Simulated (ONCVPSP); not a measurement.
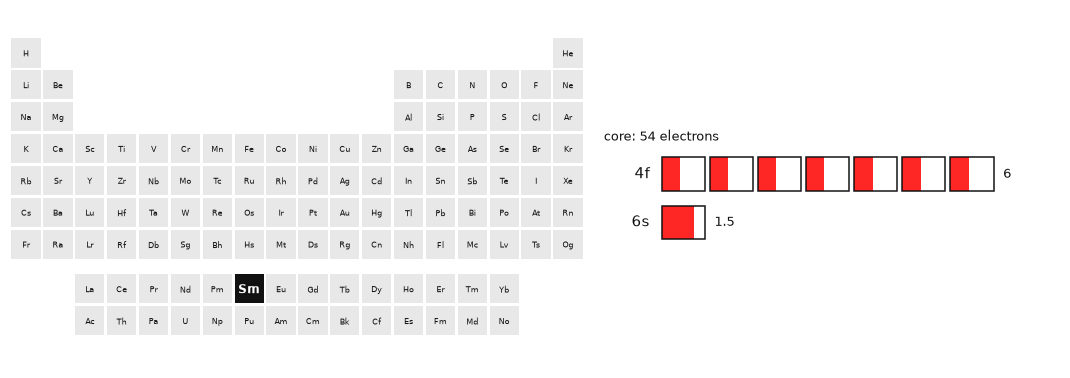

Fig. 1: Left, the place of samarium in the periodic table; right, the valence shells of the reference configuration: a box for each of the 2l + 1 orbitals, shaded by the share of the shell that is filled, with the electron count at the right.

# Pseudopotential generation, with input and output: Sm

Samarium (Sm, Z = 62), core [Xe], reference valence 4f6 6s1.5 (an ion of charge +0.5), valence charge 8. Level asked for: ONCV potential, LDA (Perdew-Zunger), scalar-relativistic, made with ONCVPSP 4.0.1.

**The input**
```
# ATOM AND REFERENCE CONFIGURATION
# atsym  z   nc   nv     iexc    psfile
  Sm 62.00   11    2        3      upf
#
#   n    l    f
    1    0    2.00
    2    0    2.00
    2    1    6.00
    3    0    2.00
    3    1    6.00
    3    2   10.00
    4    0    2.00
    4    1    6.00
    4    2   10.00
    5    0    2.00
    5    1    6.00
    4    3    6.00
    6    0    1.50
#
# PSEUDOPOTENTIAL AND OPTIMIZATION
# lmax
    3
#
#   l,   rc,      ep,       ncon, nbas, qcut
    0    2.65    0.00    4    7    2.40
    1    2.70    0.13    5    9    2.60
    2    2.55    0.32    4    9    4.40
    3    1.25    0.00    4    8   12.10
#
# LOCAL POTENTIAL
# lloc, lpopt,  rc(5),   dvloc0
    4    1    1.20    2.00
#
# VANDERBILT-KLEINMAN-BYLANDER PROJECTORs
# l, nproj, debl
    0    3    2.40
    1    2    2.60
    2    2    0.40
    3    2    0.80
#
# MODEL CORE CHARGE
# icmod, fcfact, rcfact
    3    2.25    1.15
#
# LOG DERIVATIVE ANALYSIS
# epsh1, epsh2, depsh
   -2.00    5.00    0.02
#
# OUTPUT GRID
# rlmax, drl
    6.00    0.01
#
# TEST CONFIGURATIONS
# ncnf
    4
# nvcnf
#   n    l    f
    2
    4    3    6.00
    6    0    2.00
#
    2
    4    3    6.00
    6    0    1.00
#
    2
    4    3    6.00
    6    0    0.00
#
    2
    4    3    5.00
    6    0    2.00
#
```

Hardware: 1 CPU thread, shared host.

Run as:
```bash
oncvpsp.x < Sm.dat > Sm.out
```

**The program's output (extracts)**
```
ONCVPSP  (Optimized Norm-Conservinng Vanderbilt PSeudopotential)
scalar-relativistic version 4.0.1

#   n    l    f        energy (Ha)
    1    0    2.00    -1.7139111E+03
    2    0    2.00    -2.8019965E+02
    2    1    6.00    -2.5007073E+02
    3    0    2.00    -6.1454790E+01
    3    1    6.00    -5.2036265E+01
    3    2   10.00    -3.9256385E+01
    4    0    2.00    -1.2279214E+01
    4    1    6.00    -9.1820955E+00
    4    2   10.00    -4.8366886E+00
    5    0    2.00    -1.7037586E+00
    5    1    6.00    -9.6601575E-01
    4    3    6.00    -2.0614182E-01
    6    0    1.50    -2.2519946E-01

Reference configufation results
  iterations    36
  all-electron total energy (Ha)   -1.04199096D+04

Begin loop to  construct optimized pseudo wave functions
and semi-local pseudopoentials for all angular momenta

   Wellstate for l =  0  n =  8
     eigenvalue =   2.1748
     asymptotic potential =   2.6748
     half-point radius =  4.4676

   Wellstate for l =  0  n =  9
     eigenvalue =   4.5748
     asymptotic potential =   5.0748
     half-point radius =  4.1625

Calculating optimized projector #   1

 for l=   0

    Fraction of norm inside rc  0.131530
    Optimizing pswf for qcut=   2.39 a_B^-1,  ecut=   2.87 Ha

optimize: ERROR ps0norm > uunorm, code will stop
```

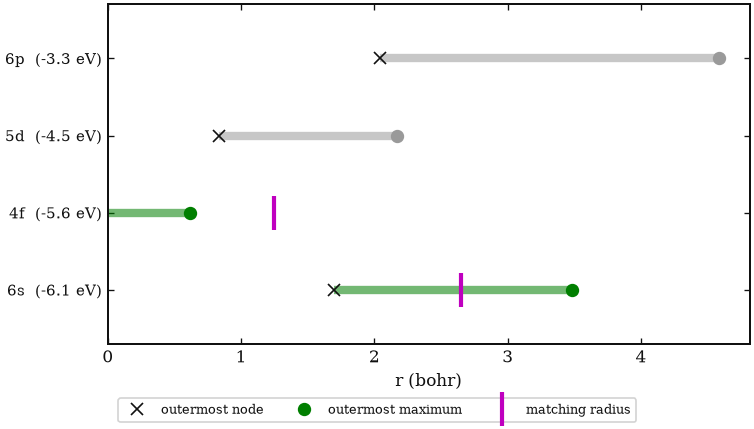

Fig. 2: Outer shells of the all-electron reference atom: each bar runs from the outermost node (or the nucleus) to the outermost maximum of u(r); the tick is the radius chosen for the pseudo-wave. Shells without a tick have no pseudo-wave of their own. Levels, nodes and maxima are from ld1.x, scalar-relativistic.

- Radii against the shells: 6s: 2.65 bohr, between node and maximum; 4f: 1.25 bohr, outside the maximum.

**What the run reported**

- outcome: ended with an error
- wall time: 0.56 s

**What went wrong**

The generator stopped with the message “optimize: ERROR ps0norm > uunorm, code will stop”. In words: the continuity conditions at rc already need more norm inside rc than the all-electron wave has, so norm conservation cannot be met. It was at work on the s channel when it stopped.
